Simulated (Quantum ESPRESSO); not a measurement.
# 1T-ZrSSe, 1 layer: a series in biaxial strain, part 2 of 7

What law, if any, do the results for 1T-ZrSSe, 1 layer follow against biaxial strain?

Quantum ESPRESSO 7.5; plane-wave DFT, PBE, GBRV ultrasoft pseudopotentials.

So far. Step 2 (Variable-cell relaxation of the reference):  The last row is no step: it is a fresh SCF in the final cell with a new plane-wave basis, +0 meV from the row before.

## (3) Relaxation with pw.x, -4 %

m0.relax.in

```
&control
  prefix = 'm0.relax'
  outdir = './out'
  pseudo_dir = './pseudo'
  nstep = 40
  forc_conv_thr = 0.0003
  calculation = 'relax'
  tstress = .true.
/
&system
  ibrav = 0
  nat = 3
  ntyp = 3
  ecutwfc = 50
  ecutrho = 250
  occupations = 'smearing'
  smearing = 'fd'
  degauss = 0.002
/
&electrons
  conv_thr = 1e-09
  mixing_beta = 0.4
  electron_maxstep = 120
  mixing_mode = 'plain'
/
&ions
/
ATOMIC_SPECIES
  Se  78.9710  se_pbe_v1.uspp.F.UPF
  Zr  91.2240  zr_pbe_v1.uspp.F.UPF
  S   32.0600  s_pbe_v1.4.uspp.F.UPF
CELL_PARAMETERS angstrom
  3.59046325632000 0.00000000000000 0.00000000000000
  -1.79523162816000 3.10943239200000 0.00000000000000
  0.00000000000000 0.00000000000000 18.30225778000000
ATOMIC_POSITIONS crystal
  Se  0.666666666700 0.333333333300 0.417251710600
  Zr  0.000000000000 0.000000000000 0.506841822500
  S   0.333333333300 0.666666666700 0.582657100300
K_POINTS automatic
  12 12 1 0 0 0
```

Started as:

```console
OMP_NUM_THREADS=1 mpirun -n 4 pw.x -nk 4 -in m0.relax.in > m0.relax.out
```

Log:

```text
[banner, memory and clock lines left out]
Program PWSCF v.7.5 starts
[citation notice left out]

[...]
Message from routine setup:
[...]
bravais-lattice index     =            0
     lattice parameter (alat)  =       6.7850  a.u.
     unit-cell volume          =    1378.9003 (a.u.)^3
     number of atoms/cell      =            3
     number of atomic types    =            3
     number of electrons       =        24.00
     number of Kohn-Sham states=           16
     kinetic-energy cutoff     =      50.0000  Ry
     charge density cutoff     =     250.0000  Ry
     scf convergence threshold =      1.0E-09
     mixing beta               =       0.4000
     number of iterations used =            8  plain     mixing
     energy convergence thresh.=      1.0E-04
     force convergence thresh. =      3.0E-04
     Exchange-correlation=  SLA  PW   PBX  PBC
                           (   1   4   3   4   0   0   0)
     nstep                     =           40

[...]
PseudoPot. # 1 for Se read from file:
     ./pseudo/se_pbe_v1.uspp.F.UPF
     Pseudo is Ultrasoft + core correction, Zval =  6.0
     Generated by new atomic code, or converted to UPF format
     Using radial grid of  877 points,  6 beta functions with:
                l(1) =   0
                l(2) =   0
                l(3) =   1
                l(4) =   1
                l(5) =   2
                l(6) =   2
     Q(r) pseudized with  8 coefficients,  rinner =    1.300   1.300   1.300
                                                       1.300   1.300

     PseudoPot. # 2 for Zr read from file:
     ./pseudo/zr_pbe_v1.uspp.F.UPF
     Pseudo is Ultrasoft + core correction, Zval = 12.0
     Generated by new atomic code, or converted to UPF format
     Using radial grid of  887 points,  6 beta functions with:
                l(1) =   0
                l(2) =   0
                l(3) =   1
                l(4) =   1
                l(5) =   2
                l(6) =   2
     Q(r) pseudized with  6 coefficients,  rinner =    1.200   1.200   1.200
                                                       1.200   1.200

     PseudoPot. # 3 for S  read from file:
     ./pseudo/s_pbe_v1.4.uspp.F.UPF
     Pseudo is Ultrasoft + core correction, Zval =  6.0
     Generated by new atomic code, or converted to UPF format
     Using radial grid of  907 points,  6 beta functions with:
                l(1) =   0
                l(2) =   0
                l(3) =   1
                l(4) =   1
                l(5) =   2
                l(6) =   2
     Q(r) pseudized with  8 coefficients,  rinner =    1.300   1.300   1.300
                                                       1.300   1.300

     atomic species   valence    mass     pseudopotential
     Se                6.00    78.97100     Se( 1.00)
     Zr               12.00    91.22400     Zr( 1.00)
     S                 6.00    32.06000     S ( 1.00)

      6 Sym. Ops. (no inversion) found

[...]
number of k points=    19  Fermi-Dirac smearing, width (Ry)=  0.0020
[...]
Dense  grid:    91951 G-vectors     FFT dimensions: (  36,  36, 180)

     Smooth grid:    65927 G-vectors     FFT dimensions: (  32,  32, 160)

     Initial potential from superposition of free atoms

     starting charge      23.9977, renormalised to      24.0000

     negative rho (up, down):  6.047E-02 0.000E+00
     Starting wfcs are   21 randomized atomic wfcs

     per-process dynamical memory:    74.2 Mb

     Self-consistent Calculation

     iteration #  1     ecut=    50.00 Ry     beta= 0.40
     Davidson diagonalization with overlap
     ethr =  1.00E-02,  avg # of iterations =  2.4

     Threshold (ethr) on eigenvalues was too large:
     Diagonalizing with lowered threshold

     Davidson diagonalization with overlap
     ethr =  5.47E-04,  avg # of iterations =  1.4

     negative rho (up, down):  6.161E-02 0.000E+00

     total energy              =    -167.14570098 Ry
     estimated scf accuracy    <       0.14098079 Ry

     iteration #  2     ecut=    50.00 Ry     beta= 0.40
[...]
negative rho (up, down):  6.256E-02 0.000E+00

[...]
total energy              =    -167.15877669 Ry
     estimated scf accuracy    <       0.01742992 Ry

     iteration #  3     ecut=    50.00 Ry     beta= 0.40
[...]
negative rho (up, down):  6.287E-02 0.000E+00

[...]
total energy              =    -167.16127020 Ry
     estimated scf accuracy    <       0.01455632 Ry

     iteration #  4     ecut=    50.00 Ry     beta= 0.40
[...]
negative rho (up, down):  6.310E-02 0.000E+00

[...]
total energy              =    -167.16309747 Ry
     estimated scf accuracy    <       0.00294050 Ry

     iteration #  5     ecut=    50.00 Ry     beta= 0.40
[...]
negative rho (up, down):  6.353E-02 0.000E+00

[...]
total energy              =    -167.16350950 Ry
     estimated scf accuracy    <       0.00089334 Ry

     iteration #  6     ecut=    50.00 Ry     beta= 0.40
[...]
negative rho (up, down):  6.354E-02 0.000E+00

[...]
total energy              =    -167.16357756 Ry
     estimated scf accuracy    <       0.00009878 Ry

[...]
iteration #  9     ecut=    50.00 Ry     beta= 0.40
[...]
negative rho (up, down):  6.351E-02 0.000E+00

[...]
total energy              =    -167.16360458 Ry
     estimated scf accuracy    <       0.00000017 Ry

     iteration # 10     ecut=    50.00 Ry     beta= 0.40
[...]
negative rho (up, down):  6.351E-02 0.000E+00

[...]
total energy              =    -167.16360472 Ry
     estimated scf accuracy    <       0.00000005 Ry

     iteration # 11     ecut=    50.00 Ry     beta= 0.40
[...]
negative rho (up, down):  6.351E-02 0.000E+00

[...]
total energy              =    -167.16360473 Ry
     estimated scf accuracy    <          3.9E-09 Ry

     iteration # 12     ecut=    50.00 Ry     beta= 0.40
[...]
negative rho (up, down):  6.351E-02 0.000E+00

[...]
End of self-consistent calculation

          k = 0.0000 0.0000 0.0000 (  8327 PWs)   bands (ev):

   -50.1132 -28.2422 -28.0566 -28.0566 -14.2891 -13.1512  -5.5389  -4.0543
    -4.0543  -2.4902  -0.9440  -0.9440   0.2259   0.2259   0.9279   3.9455

          k = 0.0000 0.0962 0.0000 (  8257 PWs)   bands (ev):

   -50.1114 -28.2368 -28.0799 -28.0615 -14.2097 -13.1533  -5.4386  -4.2713
    -4.0152  -2.2980  -1.5518  -1.2296   0.3108   0.5538   1.0830   3.4836

[...]
the Fermi energy is    -0.7596 ev

!    total energy              =    -167.16360474 Ry
     estimated scf accuracy    <          1.5E-10 Ry
     smearing contrib. (-TS)   =      -0.00000105 Ry
     internal energy E=F+TS    =    -167.16360369 Ry

     The total energy is F=E-TS. E is the sum of the following terms:
     one-electron contribution =    -644.72074072 Ry
     hartree contribution      =     323.31890007 Ry
     xc contribution           =     -56.08639387 Ry
     ewald contribution        =     210.32463083 Ry

     convergence has been achieved in  12 iterations

     negative rho (up, down):  6.351E-02 0.000E+00

     Forces acting on atoms (cartesian axes, Ry/au):

     atom    1 type  1   force =     0.00000000    0.00000000   -0.02999533
     atom    2 type  2   force =     0.00000000    0.00000000   -0.00339076
     atom    3 type  3   force =     0.00000000    0.00000000    0.03338609

     Total force =     0.045009     Total SCF correction =     0.000024

     Computing stress (Cartesian axis) and pressure

     negative rho (up, down):  6.351E-02 0.000E+00
          total   stress  (Ry/bohr**3)                   (kbar)     P=       28.05
   0.00022062   0.00000000   0.00000000           32.45        0.00        0.00
   0.00000000   0.00022062   0.00000000            0.00       32.45        0.00
   0.00000000   0.00000000   0.00013079            0.00        0.00       19.24

     BFGS Geometry Optimization
     Energy error            =      2.0E-03 Ry
     Gradient error          =      3.3E-02 Ry/Bohr

     number of scf cycles    =   1
     number of bfgs steps    =   0

     energy             new  =    -167.1636047354 Ry

     new trust radius        =       0.0333860906 bohr
     new conv_thr            =       0.0000000010 Ry

ATOMIC_POSITIONS (crystal)
Se               0.6666666667        0.3333333333        0.4163844490
Zr               0.0000000000        0.0000000000        0.5067437847
S                0.3333333333        0.6666666667        0.5836223997

[...]
NEW-OLD atomic charge density approx. for the potential

     negative rho (up, down):  6.338E-02 0.000E+00

     per-process dynamical memory:    79.2 Mb

[...]
!    total energy              =    -167.16536992 Ry
[...]
Total force =     0.033473     Total SCF correction =     0.000029
[...]
number of bfgs steps    =   1
[...]
energy             new  =    -167.1653699201 Ry
[...]
new trust radius        =       0.0367246997 bohr
[...]
!    total energy              =    -167.16673307 Ry
[...]
Total force =     0.020891     Total SCF correction =     0.000025
[...]
number of bfgs steps    =   2
[...]
energy             new  =    -167.1667330714 Ry
[...]
new trust radius        =       0.0550870495 bohr
[...]
!    total energy              =    -167.16761461 Ry
[...]
Total force =     0.002559     Total SCF correction =     0.000023
[...]
number of bfgs steps    =   3
[...]
energy             new  =    -167.1676146148 Ry
[...]
new trust radius        =       0.0072000458 bohr
[...]
!    total energy              =    -167.16762722 Ry
[...]
Total force =     0.000542     Total SCF correction =     0.000024
[...]
number of bfgs steps    =   4
[...]
energy             new  =    -167.1676272224 Ry
[...]
new trust radius        =       0.0005068948 bohr
[...]
Self-consistent Calculation

     iteration #  1     ecut=    50.00 Ry     beta= 0.40
     Davidson diagonalization with overlap
     ethr =  1.00E-06,  avg # of iterations =  2.0

     Threshold (ethr) on eigenvalues was too large:
     Diagonalizing with lowered threshold

     Davidson diagonalization with overlap
     ethr =  5.83E-10,  avg # of iterations =  4.1

     negative rho (up, down):  6.315E-02 0.000E+00

     total energy              =    -167.16762743 Ry
     estimated scf accuracy    <       0.00000006 Ry

[...]
iteration #  7     ecut=    50.00 Ry     beta= 0.40
[...]
negative rho (up, down):  6.315E-02 0.000E+00

[...]
End of self-consistent calculation

          k = 0.0000 0.0000 0.0000 (  8327 PWs)   bands (ev):

   -50.2164 -28.3029 -28.1358 -28.1358 -14.1439 -13.1613  -5.4627  -3.7388
    -3.7388  -2.5525  -0.8794  -0.8794   0.2736   0.2736   0.6843   3.6373

          k = 0.0000 0.0962 0.0000 (  8257 PWs)   bands (ev):

   -50.2147 -28.2980 -28.1575 -28.1404 -14.0686 -13.1565  -5.3615  -3.9950
    -3.7060  -2.3456  -1.4863  -1.1486   0.3166   0.5765   0.8641   3.2521

[...]
the Fermi energy is    -0.7950 ev

!    total energy              =    -167.16762746 Ry
     estimated scf accuracy    <          7.8E-12 Ry
     smearing contrib. (-TS)   =      -0.00002214 Ry
     internal energy E=F+TS    =    -167.16760532 Ry

     The total energy is F=E-TS. E is the sum of the following terms:
     one-electron contribution =    -632.69950689 Ry
     hartree contribution      =     317.28265188 Ry
     xc contribution           =     -56.00466854 Ry
     ewald contribution        =     204.25391823 Ry

     convergence has been achieved in   7 iterations

     negative rho (up, down):  6.315E-02 0.000E+00

     Forces acting on atoms (cartesian axes, Ry/au):

     atom    1 type  1   force =     0.00000000    0.00000000   -0.00008988
     atom    2 type  2   force =     0.00000000    0.00000000    0.00020293
     atom    3 type  3   force =     0.00000000    0.00000000   -0.00011305

     Total force =     0.000249     Total SCF correction =     0.000014

     Computing stress (Cartesian axis) and pressure

     negative rho (up, down):  6.315E-02 0.000E+00
          total   stress  (Ry/bohr**3)                   (kbar)     P=       14.35
   0.00014641  -0.00000000   0.00000000           21.54       -0.00        0.00
   0.00000000   0.00014641  -0.00000000            0.00       21.54       -0.00
   0.00000000  -0.00000000  -0.00000015            0.00       -0.00       -0.02

     Energy error            =      2.4E-07 Ry
     Gradient error          =      2.0E-04 Ry/Bohr

     bfgs converged in   6 scf cycles and   5 bfgs steps
     (criteria: energy <  1.0E-04 Ry, force <  3.0E-04 Ry/Bohr)

     End of BFGS Geometry Optimization

     Final energy             =    -167.1676274591 Ry

     File ./out/m0.relax.bfgs deleted, as requested
Begin final coordinates

ATOMIC_POSITIONS (crystal)
Se               0.6666666667        0.3333333333        0.4136548996
Zr               0.0000000000        0.0000000000        0.5066252878
S                0.3333333333        0.6666666667        0.5864704459
End final coordinates

[...]
```

The job ended after 1.9 min (4 MPI ranks of Arm Neoverse V1, shared host; peak memory 0.68 GiB).

Relaxation path:

| step | energy less that of the first step (eV) | largest force (eV/Å) |
| --- | --- | --- |
| 1 | 0.0000 | 0.8584 |
| 2 | -0.0240 | 0.6296 |
| 3 | -0.0426 | 0.3859 |
| 4 | -0.0546 | 0.0530 |
| 5 | -0.0547 | 0.0113 |
| 6 | -0.0547 | 0.0052 |

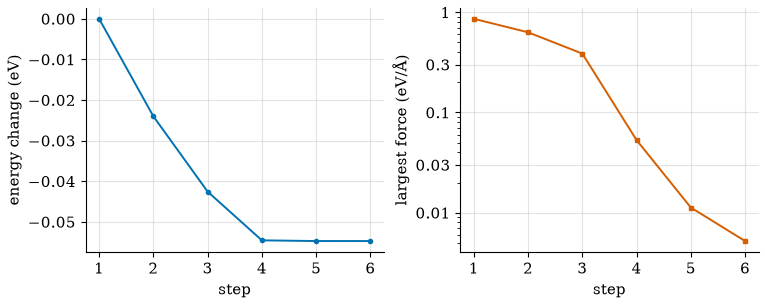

Energy and largest force along the relaxation.

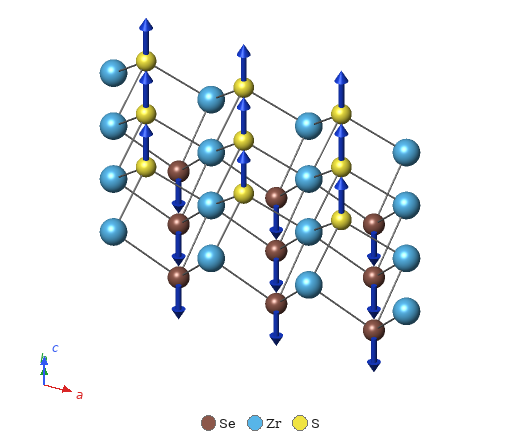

Displacements in the relaxation, exaggerated; the longest in the cell stands for 0.07 Å. 3×3×1 cells are drawn. Some periodic images of atoms are drawn too.

The atoms that moved most (Å):

| atom | dx | dy | dz | length |
| --- | --- | --- | --- | --- |
| S3 | 0.000 | 0.000 | 0.070 | 0.070 |
| Se1 | 0.000 | 0.000 | -0.066 | 0.066 |

The relaxed structure:

```
Se Zr S
1.0
     3.59046    0.00000    0.00000
    -1.79523    3.10943    0.00000
     0.00000    0.00000   18.30226
Se Zr S
1 1 1
Direct
  0.66667 0.33333 0.41365
  0.00000 0.00000 0.50663
  0.33333 0.66667 0.58647
```

The relaxation lowers the energy by 18 meV an atom.

Numbers from this step:

* free energy: -2274.4314 eV
* energy at zero smearing: -2274.4313 eV
* Fermi energy: -0.795 eV

(Continued in part 3 of 7.)

[Logs are printed without paths, hosts, clocks, repeated set-up lines and the standing remarks that a program may print on its own settings, such as how far it seeks lower states.]

[Hosts, paths, dates, database ids (printed as entryN), source tags and the programs' standing remarks are cut or masked in the printed files.]

[Maps of the electrostatic potential energy from the unnamed code leave out the sawtooth potential of an applied field or a dipole correction, so their vacuum need not be flat; planar profiles and work functions include it.]
